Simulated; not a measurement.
# NbTe2 monolayer (2H): a soft mode frozen in, part 2 of 2

Which phase does NbTe2 monolayer (2H) fall into along its unstable mode, and how much energy does it gain?

DFT PBEsol, scalar-relativistic, plane waves, PAW; PAW set soft_1.

So far, highest frequency (cm⁻¹): step 2 (the dispersion) 255. Also lowest frequency on the path (cm⁻¹): step 2 -86.9.

## 6. Relaxing from the distorted cell

Starting from the lowest point found, all atoms and the cell are let go, so that strain and other modes of the same symmetry can join in.

Contents of input.yaml:

```yaml
crystal:
  lattice:
    - [3.61901281, 0.0, 0.0]
    - [0.0, 6.2683140602, 0.0]
    - [0.0, 0.0, 31.0]
  atoms:
    - { symbol: Nb, position: [0.0, 0.3397146345, 0.3225806452] }
    - { symbol: Nb, position: [0.5, 0.8269520321, 0.3225806452] }
    - { symbol: Te, position: [0.5, 0.166058628, 0.381266485] }
    - { symbol: Te, position: [1.0, 0.6672747054, 0.382768233] }
    - { symbol: Te, position: [0.5, 0.166058628, 0.2638948054] }
    - { symbol: Te, position: [1.0, 0.6672747054, 0.2623930573] }
  periodic: [true, true, false]
kpoints:
  mp_grid: { grid: [10, 6, 1] }
hamiltonian:
  xc: pbesol
  pseudopotentials: { kind: paw, paw: { folder: soft_1 }, xc_functional: pbe }
scf:
  occupations: { method: methfessel_paxton, width: 0.2 }
output:
  forces: true
  stress: true
  eigenvalues: true
  write_density: true
  write_potential: true
  elf: true
  volumetric_format: npy
relax:
  adjacent_minimum: "off"
  f_tol: 0.002
  max_steps: 120
  cell: { stress_2d_tol: 0.005 }
```

On the command line:

```sh
dft run input.yaml --threads 8 --pin off --max-ram 16384MiB --backend cpu --events-out ev --progress --plain --runs-dir out
```

Numbers of over 12 decimals in the logs are rounded to 6 here.

The program printed:

```text
[...]
Crystal: 6 atoms, lattice volume = 703.238 Å³
Basis set: ecut = 420 eV, 13635 PW (Γ), exchange–correlation on 50×90×432 points (8 copies of the dense FFT grid, shifted against one another)
Bands: 54, of which v1, the nominal top of the filled ones, is band 45 counted from 1 (44 counted from 0)
Symmetry: 4 space group operations
[...]
k-points: 24 of 60 (time reversal used)
[...]
SCF iter   1: F=—  HF=-36601.512715 eV  |F-HF|=—  |Δ(HF+E_count)|=         —  Δρ=2.36e-2  dr2=6.24e0  ethr=3.10e-3  ⟨swp⟩=16.8  Hψ=7893  notcnv=0
[...]
SCF iter  11: F=-36599.785116 eV  HF=-36599.785116 eV  |F-HF|=2.15e-8  |Δ(HF+E_count)|=   6.30e-8  S|Δr|=    0.00e0  Δρ=4.86e-7  dr2=1.65e-9  ethr=1.11e-10  ⟨swp⟩=27.8  Hψ=13397  notcnv=0
SCF 1 converged in 11 iterations: F = -36599.785116 eV  dr2 = 1.65e-9
[...]
relax step   1: F+E_penalty+E_count = -36599.78511605 eV  Δ(F+E_penalty+E_count) = +0.000e0 eV  max|allowed force component| = 1.866e-2 eV/Å  Δτ_max = 0.0000 Å  P = +0.016 N/m  Ω = 703.238 Å³  fix = [c, alpha, beta]  reactions: c +0.000 N/m  (11 SCF iters, dr2 threshold 1.00e-7 eV, accepted)
Crystal: 6 atoms, lattice volume = 704.181 Å³
[...]
iter 1 solved again at ethr=4.21e-7 eV; its pass at ethr=3.10e-3 eV (dr2=3.79e-4 eV) is discarded
[...]
SCF iter   7: F=-36599.785178 eV  HF=-36599.785178 eV  |F-HF|=8.73e-9  |Δ(HF+E_count)|=   5.28e-8  S|Δr|=    0.00e0  Δρ=5.95e-7  dr2=4.69e-9  ethr=2.42e-11  ⟨swp⟩=19.0  Hψ=12281  notcnv=0
SCF 2 converged in 7 iterations: F = -36599.785178 eV  dr2 = 4.69e-9
relax step   2: F+E_penalty+E_count = -36599.78517765 eV  Δ(F+E_penalty+E_count) = -6.160e-5 eV  max|allowed force component| = 2.906e-2 eV/Å  Δτ_max = 0.0053 Å  P = +0.046 N/m  Ω = 704.181 Å³  energy of the carried Pulay correction = -4.176e-5 eV  fix = [c, alpha, beta]  reactions: c +0.000 N/m  (7 SCF iters, dr2 threshold 2.18e-8 eV, accepted)
Crystal: 6 atoms, lattice volume = 703.947 Å³
[...]
SCF iter   6: F=-36599.785314 eV  HF=-36599.785314 eV  |F-HF|=7.67e-9  |Δ(HF+E_count)|=   4.01e-8  S|Δr|=    0.00e0  Δρ=5.73e-7  dr2=6.74e-9  ethr=5.86e-11  ⟨swp⟩=19.5  Hψ=12936  notcnv=0
SCF 3 converged in 6 iterations: F = -36599.785314 eV  dr2 = 6.74e-9
[...]
relax step   3: F+E_penalty+E_count = -36599.78531388 eV  Δ(F+E_penalty+E_count) = -1.362e-4 eV  max|allowed force component| = 7.960e-3 eV/Å  Δτ_max = 0.0025 Å  P = +0.006 N/m  Ω = 703.947 Å³  energy of the carried Pulay correction = -3.139e-5 eV  fix = [c, alpha, beta]  reactions: c +0.000 N/m  (6 SCF iters, dr2 threshold 5.28e-8 eV, accepted)
[...]
relax step   4: F+E_penalty+E_count = -36599.78531308 eV  Δ(F+E_penalty+E_count) = +8.041e-7 eV  max|allowed force component| = 6.615e-3 eV/Å  Δτ_max = 0.0018 Å  P = -0.004 N/m  Ω = 704.164 Å³  energy of the carried Pulay correction = -4.101e-5 eV  fix = [c, alpha, beta]  reactions: c +0.000 N/m  (7 SCF iters, dr2 threshold 3.96e-9 eV, accepted)
[...]
relax step   5: F+E_penalty+E_count = -36599.78532864 eV  Δ(F+E_penalty+E_count) = -1.557e-5 eV  max|allowed force component| = 2.772e-3 eV/Å  Δτ_max = 0.0037 Å  P = -0.012 N/m  Ω = 704.243 Å³  energy of the carried Pulay correction = -4.449e-5 eV  fix = [c, alpha, beta]  reactions: c +0.000 N/m  (9 SCF iters, dr2 threshold 2.73e-9 eV, accepted)
[...]
relax step   6: F+E_penalty+E_count = -36599.78534072 eV  Δ(F+E_penalty+E_count) = -1.208e-5 eV  max|allowed force component| = 1.471e-4 eV/Å  Δτ_max = 0.0005 Å  P = -0.001 N/m  Ω = 704.097 Å³  energy of the carried Pulay correction = -3.805e-5 eV  fix = [c, alpha, beta]  reactions: c +0.000 N/m  (9 SCF iters, dr2 threshold 6.18e-10 eV, accepted)
[...]
SCF iter   7: F=-36599.785376 eV  HF=-36599.785376 eV  |F-HF|=3.57e-10  |Δ(HF+E_count)|=   2.92e-9  S|Δr|=    0.00e0  Δρ=3.64e-9  dr2=2.74e-13  ethr=1.00e-12  ⟨swp⟩=9.1  Hψ=7398  notcnv=0
SCF 7 converged in 7 iterations: F = -36599.785376 eV  dr2 = 2.74e-13
relax step   7: F+E_penalty+E_count = -36599.78537601 eV  Δ(F+E_penalty+E_count) = -3.529e-5 eV  max|allowed force component| = 1.467e-4 eV/Å  Δτ_max = 0.0000 Å  P = -0.001 N/m  Ω = 704.097 Å³  fix = [c, alpha, beta]  reactions: c +0.000 N/m  stress off target by 2.27e-3 N/m on what of the cell is left free  SCF on the basis re-selected at this cell (its energy is not comparable with the rows above)  (7 SCF iters)
basis re-selected at this cell: Δ(F+E_penalty+E_count) = -3.529e-5 eV, ΔP = -0.000 N/m vs the last step (what re-selecting the basis moved, of the pressure what is left beyond the Pulay correction that the steps carried, after the strain that the cell walked since its last selection, with what the two solves' SCF thresholds leave and, on support functions, any second-order correction that the steps lacked; it is no m [...]
SCF converged after 7 iterations
[...]
Free energy (F): -36599.785376 eV
[...]
Internal energy: -36599.762807 eV  (E = F + TS)
E sigma→0 (E₀):  -36599.779734 eV
Entropy (-TS):   -0.022569 eV (-3.761 meV/atom)
Fermi energy:    -5.063857 eV
Step filling:    the computed levels leave a gap of 0.0010 eV = 0.0 smearing widths at the electron count; against every level under it full and every level over it empty, smearing changes F+E_penalty+E_count by -6.397 meV and its σ→0 estimate by -0.755 meV
[...]
--- Forces (eV/Å), atoms counted from 1 ---
  atom   1  Nb    -0.00000000     0.00002157    -0.00000000
  atom   2  Nb    -0.00000000    -0.00002515    -0.00000000
  atom   3  Te    -0.00000000    -0.00014488     0.00004267
  atom   4  Te    -0.00000000     0.00014669    -0.00007201
  atom   5  Te    -0.00000000    -0.00014488    -0.00004267
  atom   6  Te    -0.00000000     0.00014669     0.00007201
  max |Σ_I F_I| component: 3.02e-8 eV/Å
--- 2D stress c σ (N/m, compression-positive) ---
       -0.002271       0.000000       0.000000
        0.000000       0.000766       0.000000
        0.000000       0.000000       0.000000
  P = ½ c Tr σ = -0.0008 N/m
--- Band table (eV; the first three rows and the last of 24) ---
  k-point 0: bands = [... 41 lower, -5.4339, -5.4027, -5.3829, -5.2238, -4.9008, -2.8609, -2.5603, -1.9084 (-1.9084°), ... 5 higher]
  k-point 1: bands = [... 41 lower, -5.5292, -5.5148, -5.4420, -5.2780, -4.9170, -2.8639, -2.7265, -2.1911, ... 5 higher]
  k-point 2: bands = [... 41 lower, -5.8749, -5.6806, -5.5372, -5.4501, -5.0269, -3.0180, -2.8045, -2.7174, ... 5 higher]
  k-point 23: bands = [... 41 lower, -6.2631, -5.4695, -5.4014, -5.3049, -5.2207, -2.9085, -2.8123, -2.5389, ... 5 higher]
  ° read free of the cell's end (the report's vacuum.weakly_bound_levels)
--- Relaxed structure (6 steps of the walk, 6 accepted, 1 SCFs on fresh bases) ---
  F+E_penalty+E_count = -36599.78537601 eV   max|allowed force component| = 1.467e-4 eV/Å   (the final SCF, on the basis selected at the relaxed cell)
  cell:  # Å, volume = 704.0973 Å³
    - [3.613629, 0.0, 0.0]
    - [0.0, 6.285320, 0.0]
    - [0.0, 0.0, 31.0]
  atoms:
    - { symbol: Nb, position: [0, 0.340435, 0.322581] }
    - { symbol: Nb, position: [0.500000, 0.826815, 0.322581] }
    - { symbol: Te, position: [0.500000, 0.165825, 0.381125] }
    - { symbol: Te, position: [1.000000, 0.667217, 0.382775] }
    - { symbol: Te, position: [0.500000, 0.165825, 0.264036] }
    - { symbol: Te, position: [1.000000, 0.667217, 0.262387] }
```

Run time: 1.7 min. Hardware: 8 threads of Arm Neoverse V2, shared host; peak memory 2.2 GiB; 13 min of CPU time.

The steps of the relaxation:

```csv
step,energy less that of the first step (eV),largest force component (eV/Å),volume (Å³)
1,0.0000,0.0187,703.24
2,-0.0001,0.0291,704.18
3,-0.0002,0.0080,703.95
4,-0.0002,0.0066,704.16
5,-0.0002,0.0028,704.24
6,-0.0002,0.0001,704.10
7*,-0.0003,0.0001,704.10
```

Relaxation steps marked * repeat the geometry before them on a plane-wave basis chosen anew for their cell, so energy and pressure can jump there.

Forces are held to the 4 operations that the run works with; a distortion that breaks them can't arise in this run.

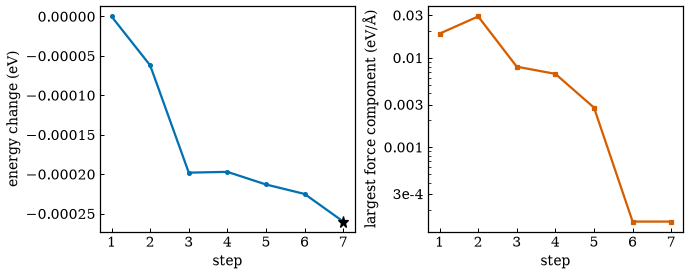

Energy and largest force along the relaxation. Stars mark steps on a basis chosen anew.

```csv
cell as run,before,after,change
a (Å),3.619,3.614,-0.1 %
b (Å),6.268,6.285,+0.3 %
```

The relaxed structure:

```xyz
6
Lattice="3.6136 0.0000 0.0000 0.0000 6.2853 0.0000 0.0000 0.0000 31.0000" Properties=species:S:1:pos:R:3
Nb    0.0000    2.1397   10.0000
Nb    1.8068    5.1968   10.0000
Te    1.8068    1.0423   11.8149
Te    3.6136    4.1937   11.8660
Te    1.8068    1.0423    8.1851
Te    3.6136    4.1937    8.1340
```

This step gave:

```
area per atom : 3.785 Å²
```

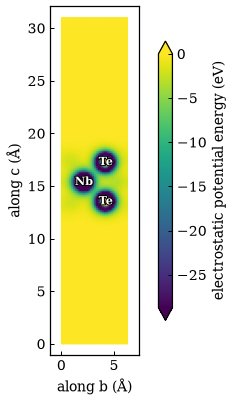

Electrostatic potential energy in the bc plane at fractional x = 0.000, with atoms of Nb and Te within 0.2 Å of it. With pseudopotentials it is smooth inside the atoms' cores, unlike the true potential.

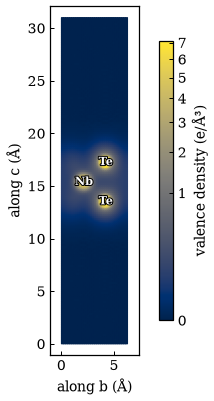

Valence density in the bc plane at fractional x = 0.000, with atoms of Nb and Te within 0.2 Å of it. It is the smooth field of the valence electrons, not physical close to the nuclei. The colour scale is stretched toward low values.

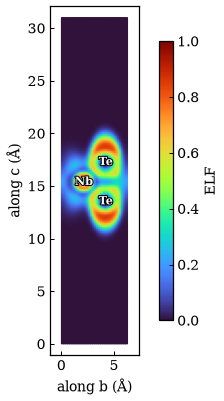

ELF in the bc plane at fractional x = 0.000, with atoms of Nb and Te within 0.2 Å of it. It is the smooth field of the valence electrons, not physical close to the nuclei.

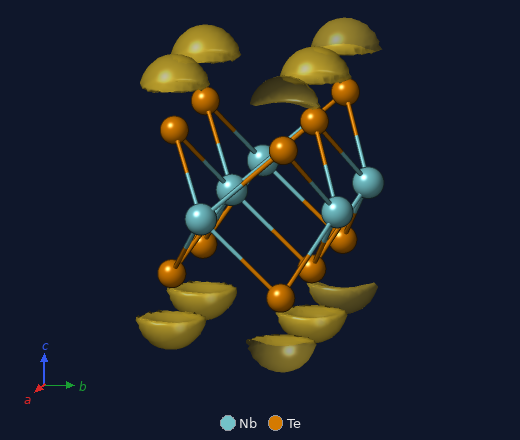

Surface of ELF = 0.78. 2×1×1 cells are drawn.

The distorted start has space group Pmm2; the relaxation ends in Pmm2.

## 7. The new phase in its own primitive cell

The relaxed structure is symmetrised, reduced to its primitive cell and relaxed tightly, as its phonons need.

input.yaml, the sections that differ from step 6:

```yaml
crystal:
  lattice:
    - [3.613629099, 0.0, 0.0]
    - [0.0, 6.285320475, 0.0]
    - [0.0, 0.0, 31.0]
  atoms:
    - { symbol: Nb, position: [0.0, 0.3404351413, 0.3225806452] }
    - { symbol: Nb, position: [0.5, 0.8268148738, 0.3225806452] }
    - { symbol: Te, position: [0.5, 0.1658246635, 0.3811249242] }
    - { symbol: Te, position: [1.0, 0.6672169957, 0.382774551] }
    - { symbol: Te, position: [0.5, 0.1658246635, 0.2640363662] }
    - { symbol: Te, position: [1.0, 0.6672169957, 0.2623867394] }
  periodic: [true, true, false]
output:
  forces: true
  stress: true
  eigenvalues: true
relax:
  adjacent_minimum: "off"
  f_tol: 0.001
  max_steps: 60
  cell: { stress_2d_tol: 0.002 }
# kpoints, hamiltonian, scf: as in step 6
```

The program printed:

```text
[...]
Crystal: 6 atoms, lattice volume = 704.097 Å³
Basis set: ecut = 420 eV, 13631 PW (Γ), exchange–correlation on 50×90×432 points (8 copies of the dense FFT grid, shifted against one another)
Bands: 54, of which v1, the nominal top of the filled ones, is band 45 counted from 1 (44 counted from 0)
Symmetry: 4 space group operations
[...]
k-points: 24 of 60 (time reversal used)
[...]
cell:  # Å, volume = 704.0818 Å³
    - [3.613505, 0, 0]
    - [0, 6.285397, 0]
    - [0, 0, 31.0]
  atoms:
    - { symbol: Nb, position: [0, 0.340439, 0.3225806452] }
    - { symbol: Nb, position: [0.5, 0.826817, 0.3225806452] }
    - { symbol: Te, position: [0.5, 0.165819, 0.381126] }
    - { symbol: Te, position: [1.0, 0.667220, 0.382775] }
    - { symbol: Te, position: [0.5, 0.165819, 0.264036] }
    - { symbol: Te, position: [1.0, 0.667220, 0.262386] }
[key lines of the parts left out:]
SCF converged after 9 iterations
Free energy (F): -36599.785377 eV
Fermi energy:    -5.063821 eV
P = ½ c Tr σ = -0.0000 N/m
```

Wall time 45 s (8 threads); peak memory 2.2 GiB; 5.5 min of CPU time.

Little changed from the start: no atom moved by 0.005 Å and no cell edge by 0.1 %.

The largest force component left is 0.18 meV/Å, within the tolerances set.

## 8. Modes of the new phase, k-mesh 10×6×1

A relaxed structure may still be a saddle point, so its zone-centre modes are computed. No field response is asked, since the mesh shows no gap.

input.yaml, the sections that differ from step 7:

```yaml
crystal:
  lattice:
    - [3.6135053506, 0.0, 0.0]
    - [0.0, 6.2853969315, 0.0]
    - [0.0, 0.0, 31.0]
  atoms:
    - { symbol: Nb, position: [0.0, 0.3404392349, 0.3225806452] }
    - { symbol: Nb, position: [0.5, 0.8268172573, 0.3225806452] }
    - { symbol: Te, position: [0.5, 0.1658185161, 0.3811255685] }
    - { symbol: Te, position: [1.0, 0.6672199045, 0.3827750987] }
    - { symbol: Te, position: [0.5, 0.1658185161, 0.2640357219] }
    - { symbol: Te, position: [1.0, 0.6672199045, 0.2623861917] }
  periodic: [true, true, false]
output:
  eigenvalues: true
phonons:
  method: dfpt
# kpoints, hamiltonian, scf: as in step 7
# relax: removed
```

The program printed:

```text
[...]
Crystal: 6 atoms, lattice volume = 704.082 Å³
Basis set: ecut = 420 eV, 13631 PW (Γ), exchange–correlation on 50×90×432 points (8 copies of the dense FFT grid, shifted against one another)
Bands: 54, of which v1, the nominal top of the filled ones, is band 45 counted from 1 (44 counted from 0)
Symmetry: 4 space group operations
k-points: 24 of 60 (irreducible under 2 space group operations, time reversal used)
[...]
SCF iter   1: F=—  HF=-36601.511654 eV  |F-HF|=—  |Δ(HF+E_count)|=         —  Δρ=2.36e-2  dr2=6.24e0  ethr=3.10e-3  ⟨swp⟩=16.6  Hψ=7839  notcnv=0
[...]
SCF iter  14: F=-36599.785377 eV  HF=-36599.785377 eV  |F-HF|=1.46e-11  |Δ(HF+E_count)|=  6.11e-10  S|Δr|=    0.00e0  Δρ=1.46e-8  dr2=1.82e-12  ethr=1.00e-12  ⟨swp⟩=23.5  Hψ=10101  notcnv=0
SCF 1 converged in 14 iterations: F = -36599.785377 eV  dr2 = 1.82e-12
[...]
DFPT response loops at Γ: preconditioner auto → none (partly filled bands, converged f_vac=0.747); β = 0.50; Broyden in place of MSR1
SCF converged after 14 iterations
[...]
Free energy (F): -36599.785377 eV
[...]
Internal energy: -36599.762804 eV  (E = F + TS)
E sigma→0 (E₀):  -36599.779733 eV
Entropy (-TS):   -0.022573 eV (-3.762 meV/atom)
Fermi energy:    -5.063821 eV
[...]
--- Band table (eV; the first three rows and the last of 24) ---
  k-point 0: bands = [... 41 lower, -5.4341, -5.4028, -5.3825, -5.2233, -4.9009, -2.8608, -2.5603, -1.9084 (-1.9084°), ... 5 higher]
  k-point 1: bands = [... 41 lower, -5.5289, -5.5149, -5.4420, -5.2776, -4.9171, -2.8638, -2.7265, -2.1910, ... 5 higher]
  k-point 2: bands = [... 41 lower, -5.8745, -5.6807, -5.5373, -5.4497, -5.0270, -3.0181, -2.8043, -2.7174, ... 5 higher]
  k-point 23: bands = [... 41 lower, -6.2631, -5.4695, -5.4013, -5.3050, -5.2207, -2.9084, -2.8121, -2.5388, ... 5 higher]
  ° read free of the cell's end (the report's vacuum.weakly_bound_levels)
--- Phonons (Γ-DFPT): 18 representative perturbations + reference, on 24 of 60 k-points (Σ response iterations 86) ---
  ASR residual: 5.853e-5 → 0.000e0 eV/Å²; symmetrization residual: 2.836e-5 eV/Å²
[...]
ASR residual per site (eV/Å²): 4.80e-5 4.72e-5 4.49e-5 4.80e-5 4.39e-5 5.85e-5
  Γ frequencies (cm⁻¹): 0.00 0.00 0.00 40.93 66.40 79.35 92.02 93.00 111.25 131.64 136.14 147.35 155.90 194.17 203.71 205.45 207.60 251.61
  non-analytic LO–TO correction: not included (Born effective charges unavailable; polar crystals: no LO–TO splitting at Γ)
```

The job ended after 5.1 min (8 threads; peak memory 4.1 GiB).

Numbers from this step:

| Quantity | Value |
| --- | --- |
| sum-rule residual before enforcement | 5.85e-5 eV/Å² |
| point group | mm2 |
| highest optical zone-centre mode (no LO-TO term) | 251.6 cm⁻¹ |
| lowest optical zone-centre mode | 40.93 cm⁻¹ |

Patterns of degenerate modes are one choice out of their space. The modes at Γ (shares of kinetic energy by element, %):

```csv
mode,frequency (cm⁻¹),symmetry,Nb %,Te %
1,0.0,acoustic,27,73
2,0.0,acoustic,27,73
3,0.0,acoustic,27,73
4,40.9,A1,44,56
5,66.4,B1,46,54
6,79.3,B2,30,70
7,92.0,A2,0,100
8,93.0,B2,0,100
9,111.2,A2,0,100
10,131.6,B1,54,46
11,136.1,B2,1,99
12,147.3,A1,0,100
13,155.9,A1,0,100
14,194.2,A1,57,43
15,203.7,B1,73,27
16,205.4,A1,71,29
17,207.6,B2,69,31
18,251.6,B2,73,27
```

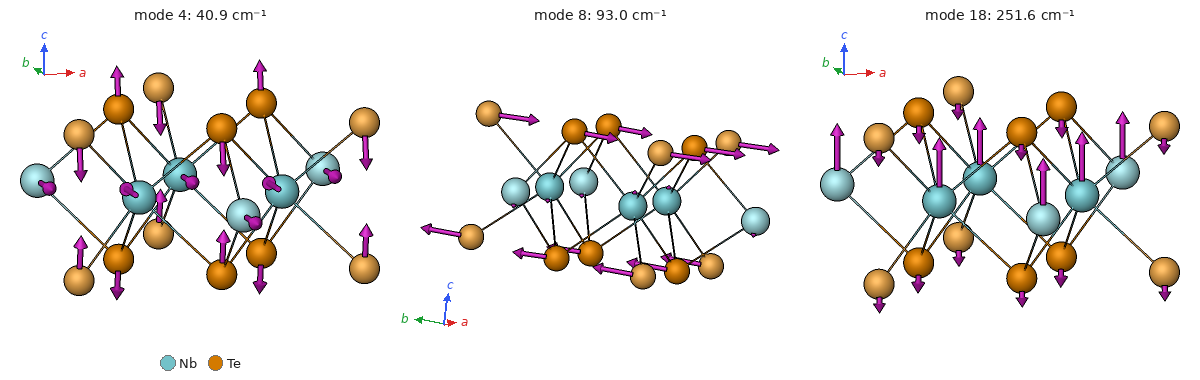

Displacement patterns of modes 4, 8 and 18 at Γ; arrows are exaggerated. Some periodic images of atoms are drawn too.

Before it was imposed, the acoustic sum rule was missed by 5.9e-5 eV/Å². Small misses are needed for a sound result but don't prove that mesh and cutoff are converged. The lowest optical mode is real, 40.9 cm⁻¹.

## 9. The phases reached

The phases reached along the modes that were followed are set side by side.

Energies are those of the first relaxation, on the mesh of the frozen mode; space group, volume and gap are those of the last relaxation. Phases, by row:

```csv
mode frozen in,space group,energy from parent (meV/atom),volume (Å³/atom),gap on mesh (eV),lowest zone-centre optical mode (cm⁻¹),largest shift (Å)
parent,P-6m2,0,117.2,0,–,–
"q = (0.25, 0.25, 0), 40i cm⁻¹",Pmc2_1,-4.33,114.4,0,–,0.162
"q = (0, -0.5, 0), 19i cm⁻¹",Pmm2,-0.16,117.3,0,40.9,0.045
```

## 10. Summary of results

```
unstable mode of the parent                                                      : q = (0, -0.5, 0), 19i cm⁻¹
depth at the lowest point sampled                                                : 0.054 meV/atom
largest atomic shift at that point                                               : 0.04 Å
space group reached (within 0.01 Å)                                              : Pmm2
energy gained over the parent (first relaxation, on the mesh of the frozen mode) : 0.158 meV/atom
area per atom, phase reached                                                     : 3.79 Å²
lowest optical zone-centre mode, phase reached                                   : 40.9 cm⁻¹
highest optical zone-centre mode (no LO-TO term), phase reached                  : 252 cm⁻¹
```

Along this mode the structure falls into Pmm2, 0.158 meV/atom below the parent. At the parent's cell the well is 0.054 meV/atom deep on the steps tried, with its lowest point at a shift of 0.04 Å. Relaxing atoms and cell changes the gain by +0.10 meV/atom against the lowest step (energies at zero smearing). Most of the total comes from this relaxation. The new phase has no imaginary mode at the zone centre of its cell; other wavevectors were not checked. How so shallow a well moves with the k mesh was not tested. Of the 2 patterns followed to their end from this parent, this one ends 4.17 meV/atom above the lowest, Pmc2_1. Each path keeps the symmetry of its pattern, so a lower phase may lie along a pattern not tried. With no gap, or one that is small against the smearing, the frequencies hang on the k mesh and the smearing, most of all near Kohn anomalies. The phonon runs are without spin polarisation, although the cell has an odd electron count. In a sheet or slab the interpolated bending branch near Γ is rough, since the rotational sum rule isn't imposed. Spin-orbit coupling is left out, which can matter for the heavy elements here. The PAW files were made for PBE and serve the other functionals too. The starting cell was built on a prototype and not taken from a measurement.

[Logs are printed without paths, hosts, clocks, repeated set-up lines and the standing remarks that a program may print on its own settings, such as how far it seeks lower states.]

[Hosts, paths, dates, database ids (printed as entryN), source tags and the programs' standing remarks are cut or masked in the printed files.]
